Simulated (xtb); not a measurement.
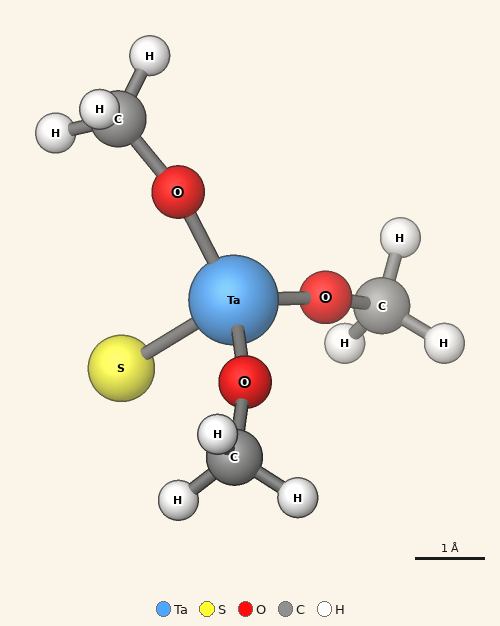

The input geometry (ball-and-stick view, seen at a tilt). Sticks mark near contacts. Bond lengths as drawn: C–H 1.10 Å, C–O 1.39 Å, O–Ta 1.82 Å and S–Ta 2.26 Å.

**Property calculation, with input and output: C3H9O3STa (charge +1)**

The run: property calculation of C3H9O3STa (TaS(OMe)3), charge +1, multiplicity 2. Method and program: GFN1-xTB (xtb 6.7.1 later snapshot).

The geometry is that of the parent species in another charge or spin state. The geometry comes from this level: GFN2-xTB.

The input (struc.xyz)
```
17

Ta     0.00446000    -0.01386000     0.06951000
S     -0.03825000     0.01534000     2.33334000
O      1.66443000    -0.68844000    -0.22365000
C      2.95306000    -1.19503000    -0.13598000
H      3.25564000    -1.22917000     0.91849000
H      3.65041000    -0.55366000    -0.68852000
H      2.99099000    -2.20872000    -0.55292000
O     -0.23268000     1.75561000    -0.27743000
C     -0.42471000     3.12454000    -0.15205000
H     -0.52956000     3.37592000     0.91147000
H     -1.33317000     3.43026000    -0.68503000
H      0.43361000     3.66727000    -0.56647000
O     -1.41541000    -1.09554000    -0.27213000
C     -2.52200000    -1.92862000    -0.18990000
H     -2.73523000    -2.14032000     0.86582000
H     -2.32623000    -2.87256000    -0.71281000
H     -3.39536000    -1.44302000    -0.64173000
```

File .CHRG
```
1
```

File .UHF
```
1
```

File xcontrol
```
$cube
   step=0.4
$write
   density=true
   spin density=true
$end
```

Run as:
```bash
xtb struc.xyz --gfn 1 --sp -I xcontrol -P 1 | tee xtb.out
```

Log
```
* xtb version 6.7.1
   ID    Z sym.   atoms
    1   73 Ta     1
    2   16 S      2
    3    8 O      3, 8, 13
    4    6 C      4, 9, 14
    5    1 H      5-7, 10-12, 15-17

           -------------------------------------------------
          |                Calculation Setup                |
           -------------------------------------------------

          program call               : xtb struc.xyz --gfn 1 --sp -I xcontrol -P 1
          coordinate file            : struc.xyz
          omp threads                :                     1

           -------------------------------------------------
          |                 G F N 1 - x T B                 |
           -------------------------------------------------

      * Hamiltonian:
        H0-scaling (s, p, d)           1.850000    2.250000    2.000000
        zeta-weighting                 0.000000
      * Dispersion:
        s8                             2.400000
        a1                             0.630000
        a2                             5.000000
        s9                             0.000000
      * Repulsion:
        kExp                           1.500000
        rExp                           1.000000
      * Coulomb:
        alpha                          2.000000
        third order                    atomic
        anisotropic                    false
      * Halogen bond correction:
        rad-scale                      1.300000
        damping                        0.440000

          ...................................................
          :                      SETUP                      :
          :.................................................:
          :  # basis functions                  62          :
          :  # atomic orbitals                  60          :
          :  # shells                           36          :
          :  # electrons                        49          :
          :  # halogen bonds                     0          :
          :  max. iterations                   250          :
          :  Hamiltonian                  GFN1-xTB          :
          :  restarted?                      false          :
          :  GBSA solvation                  false          :
          :  PC potential                    false          :
          :  electronic temp.          300.0000000     K    :
          :  accuracy                    1.0000000          :
          :  -> integral cutoff          0.2500000E+02      :
          :  -> integral neglect         0.1000000E-07      :
          :  -> SCF convergence          0.1000000E-05 Eh   :
          :  -> wf. convergence          0.2000000E-04 e    :
          :  Broyden damping             0.4000000          :
          :  net charge                          1          :
          :  unpaired electrons                  1          :
          ...................................................

 iter      E             dE          RMSdq      gap      omega  full diag
   1    -30.8331772 -0.308332E+02  0.705E+00    3.94       0.0  T
   2    -30.8661923 -0.330151E-01  0.418E+00    4.50       1.0  T
   3    -30.8365401  0.296522E-01  0.153E+00    3.54       1.0  T
   4    -30.8701924 -0.336522E-01  0.472E-01    4.33       1.0  T
   5    -30.8733351 -0.314276E-02  0.125E-01    4.13       1.0  T
   6    -30.8737477 -0.412510E-03  0.111E-02    4.20       2.2  T
   7    -30.8737498 -0.213172E-05  0.373E-03    4.19       6.5  T
   8    -30.8737498  0.513960E-08  0.230E-03    4.19      10.6  T
   9    -30.8737498 -0.586004E-07  0.111E-03    4.19      21.9  T
  10    -30.8737499 -0.160360E-07  0.236E-04    4.20     102.6  T
  11    -30.8737499 -0.713278E-09  0.721E-05    4.20     336.5  T
  12    -30.8737499 -0.874323E-10  0.127E-05    4.20    1912.4  T

   *** convergence criteria satisfied after 12 iterations ***

         #    Occupation            Energy/Eh            Energy/eV
      -------------------------------------------------------------
         1        2.0000           -1.0235745             -27.8529
       ...           ...                  ...                  ...
        19        2.0000           -0.6098974             -16.5962
        20        2.0000           -0.6080649             -16.5463
        21        2.0000           -0.6074746             -16.5302
        22        2.0000           -0.5958156             -16.2130
        23        2.0000           -0.5954410             -16.2028
        24        1.5340           -0.5715880             -15.5537
        25        1.4660           -0.5713289             -15.5467 (HOMO)
        26                         -0.4171617             -11.3515 (LUMO)
        27                         -0.4150983             -11.2954
        28                         -0.3532911              -9.6135
        29                         -0.3360511              -9.1444
        30                         -0.3337405              -9.0815
       ...                                ...                  ...
        60                          0.5577987              15.1785
      -------------------------------------------------------------
                  HL-Gap            0.1541672 Eh            4.1951 eV
             Fermi-level           -0.5328519 Eh          -14.4996 eV

 SCC (total)                   0 d,  0 h,  0 min,  0.029 sec
 SCC setup                      ...        0 min,  0.000 sec (  0.504%)
 Dispersion                     ...        0 min,  0.000 sec (  0.216%)
 classical contributions        ...        0 min,  0.000 sec (  0.070%)
 integral evaluation            ...        0 min,  0.006 sec ( 19.931%)
 iterations                     ...        0 min,  0.010 sec ( 35.282%)
 molecular gradient             ...        0 min,  0.012 sec ( 42.706%)
 printout                       ...        0 min,  0.000 sec (  1.232%)

         :::::::::::::::::::::::::::::::::::::::::::::::::::::
         ::                     SUMMARY                     ::
         :::::::::::::::::::::::::::::::::::::::::::::::::::::
         :: total energy             -30.654201292409 Eh    ::
         :: gradient norm              0.049580715397 Eh/a0 ::
         :: HOMO-LUMO gap              4.195103820879 eV    ::
         ::.................................................::
         :: SCC energy               -30.873749859760 Eh    ::
         :: -> electrostatic           0.229038411856 Eh    ::
         :: repulsion energy           0.226014646419 Eh    ::
         :: dispersion energy         -0.006466079067 Eh    ::
         :: halogen bond corr.         0.000000000000 Eh    ::
         :: add. restraining           0.000000000000 Eh    ::
         :: total charge               1.000000000018 e     ::
         :::::::::::::::::::::::::::::::::::::::::::::::::::::

           -------------------------------------------------
          |                Property Printout                |
           -------------------------------------------------

    * Orbital Energies and Occupations

         #    Occupation            Energy/Eh            Energy/eV
      -------------------------------------------------------------
         1        2.0000           -1.0235745             -27.8529
       ...           ...                  ...                  ...
        13        2.0000           -0.7154697             -19.4689
        14        2.0000           -0.7115335             -19.3618
        15        2.0000           -0.7068464             -19.2343
        16        2.0000           -0.7063443             -19.2206
        17        2.0000           -0.6196320             -16.8610
        18        2.0000           -0.6195855             -16.8598
        19        2.0000           -0.6098974             -16.5962
        20        2.0000           -0.6080649             -16.5463
        21        2.0000           -0.6074746             -16.5302
        22        2.0000           -0.5958156             -16.2130
        23        2.0000           -0.5954410             -16.2028
        24        1.5340           -0.5715880             -15.5537
        25        1.4660           -0.5713289             -15.5467 (HOMO)
        26                         -0.4171617             -11.3515 (LUMO)
        27                         -0.4150983             -11.2954
        28                         -0.3532911              -9.6135
        29                         -0.3360511              -9.1444
        30                         -0.3337405              -9.0815
        31                         -0.2647186              -7.2034
        32                         -0.2620612              -7.1310
        33                         -0.2616554              -7.1200
        34                         -0.2000178              -5.4428
        35                         -0.1994992              -5.4286
        36                         -0.1993726              -5.4252
       ...                                ...                  ...
        60                          0.5577987              15.1785
      -------------------------------------------------------------
                  HL-Gap            0.1541672 Eh            4.1951 eV
             Fermi-level           -0.5328519 Eh          -14.4996 eV

  Mulliken/CM5 charges         n(s)   n(p)   n(d)
     1      1.89926  2.70289   0.545  0.542  2.014
     2     -0.16531 -0.30035   1.873  4.300 -0.007
     3     -0.59400 -0.87102   1.681  4.913  0.000
     4      0.19513  0.07248   0.961  2.844  0.000
     5      0.05212  0.11106   0.948  0.000  0.000
     6      0.05240  0.11091   0.948  0.000  0.000
     7      0.05113  0.10964   0.949  0.000  0.000
     8     -0.59457 -0.86991   1.681  4.914  0.000
     9      0.19478  0.07204   0.961  2.844  0.000
    10      0.05023  0.10921   0.950  0.000  0.000
    11      0.05219  0.11069   0.948  0.000  0.000
    12      0.05114  0.10962   0.949  0.000  0.000
    13     -0.59425 -0.87034   1.681  4.913  0.000
    14      0.19503  0.07234   0.961  2.844  0.000
    15      0.05135  0.11030   0.949  0.000  0.000
    16      0.05218  0.11068   0.948  0.000  0.000
    17      0.05122  0.10975   0.949  0.000  0.000

Wiberg/Mayer (AO) data.
largest (>0.10) Wiberg bond orders for each atom

 ---------------------------------------------------------------------------
     #   Z sym  total        # sym  WBO       # sym  WBO       # sym  WBO
 ---------------------------------------------------------------------------
     1  73      4.919 --     2      1.371     3      1.061    13      1.061
                             8      1.061
     2  16      1.514 --     1      1.371
     3   8      2.102 --     1      1.061     4      0.935
     4   6      3.886 --     7      0.968     6      0.966     5      0.952
                             3      0.935
     5   1      0.994 --     4      0.952
     6   1      0.998 --     4      0.966
     7   1      1.000 --     4      0.968
     8   8      2.101 --     1      1.061     9      0.934
     9   6      3.887 --    12      0.968    11      0.967    10      0.952
                             8      0.934
    10   1      0.995 --     9      0.952
    11   1      0.999 --     9      0.967
    12   1      1.000 --     9      0.968
    13   8      2.102 --     1      1.061    14      0.935
    14   6      3.887 --    17      0.968    16      0.967    15      0.952
                            13      0.935
    15   1      0.994 --    14      0.952
    16   1      0.999 --    14      0.967
    17   1      0.999 --    14      0.968
 ---------------------------------------------------------------------------

Topologies differ in total number of bonds
Writing topology from bond orders to xtbtopo.mol

 dipole moment from electron density (au)
     X       Y       Z
   0.0388  -0.0490  -0.4600  total (Debye):    1.180

 cube_pthr     :   0.050
 cube_step     :   0.400
 cube_boundoffset     :   3.000
 non-zero P (%):   0.410   nmat:       8
 Grid Boundaries (x y z) :
   9.8982751425757023        9.9301359250368026        7.4093735556218592
  -9.4163004944912601       -8.4283516765396911       -4.3470156788906964
 Total # of points       67620
 writing spindensity.cub
 N    (numint) :  0.720
cpu  time for cube

 cube_pthr     :   0.050
 cube_step     :   0.400
 cube_boundoffset     :   3.000
 non-zero P (%):  16.027   nmat:     313
 Grid Boundaries (x y z) :
   9.8982751425757023        9.9301359250368026        7.4093735556218592
  -9.4163004944912601       -8.4283516765396911       -4.3470156788906964
 Total # of points       67620
 writing density.cub
 N    (numint) : 34.057
cpu  time for cube

           -------------------------------------------------
          | TOTAL ENERGY              -30.654201292409 Eh   |
          | GRADIENT NORM               0.049580715397 Eh/α |
          | HOMO-LUMO GAP               4.195103820879 eV   |
           -------------------------------------------------

------------------------------------------------------------------------
------------------------------------------------------------------------
 total:
 *  cpu-time:     0 d,  0 h,  0 min,  3.038 sec
 * ratio c/w:     1.000 speedup
 SCF:
 *  cpu-time:     0 d,  0 h,  0 min,  0.029 sec
 * ratio c/w:     0.998 speedup
```

Standard error
```
normal termination of xtb
```

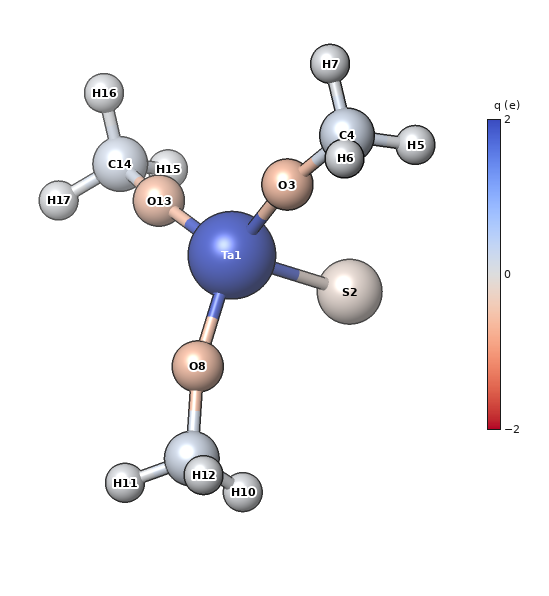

Mulliken charges, as the colour of each atom (ball-and-stick view, seen at a tilt; atoms are numbered from 1 in the order of the input). By element: Ta +1.90, S −0.17, O −0.59, C +0.19 to +0.20 and H +0.05 e.

Summary

- outcome: converged
- electrons treated: 49
- total energy: −30.654201 hartree
- dispersion energy: −0.006466 hartree
- basis functions: 62
- hardware: 1 thread of Arm Neoverse N1, 16 GiB of memory available, shared host
- wall time: 3.1 s
- peak memory: 0.08 GiB
